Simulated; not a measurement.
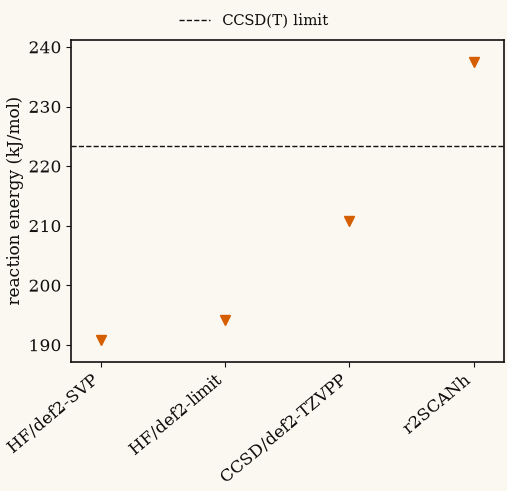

Electronic reaction energy of C₂H₇FSSi (C[SiH2]C(F)S) → CH₃FS (FCS) + CH₄Si (C[SiH]) [singlet] (SMILES in brackets) at several levels (functionals in def2-TZVPP unless a basis is named), isolated molecules at PBE0-D4 triple-zeta geometries, minima by their frequencies, no zero-point or thermal terms. The line is frozen-core CCSD(T) at the basis limit (MP2 extrapolated from triple and quadruple zeta, plus CCSD(T) less MP2 in a smaller set). The distance of HF/def2-SVP and CCSD/def2-TZVPP to the limit includes basis error. The limit lies 6.9 kJ/mol from CCSD(T)/def2-TZVPP, so the line itself is uncertain by a part of that.

> Which level comes closest to the line (CCSD(T) limit), and which misses most?

Closest CCSD/def2-TZVPP (210.8 kJ/mol), against 223.3 kJ/mol; farthest HF/def2-SVP (190.8 kJ/mol).

> Give the values.

| level | kJ/mol | less CCSD(T) limit |
| --- | --- | --- |
| HF/def2-SVP | 190.8 | −32.5 |
| HF/def2-limit | 194.2 | −29.1 |
| CCSD/def2-TZVPP | 210.8 | −12.5 |
| r2SCANh | 237.5 | 14.2 |
| CCSD(T) limit | 223.3 | 0.0 |

Caveats: one conformer of each flexible molecule.
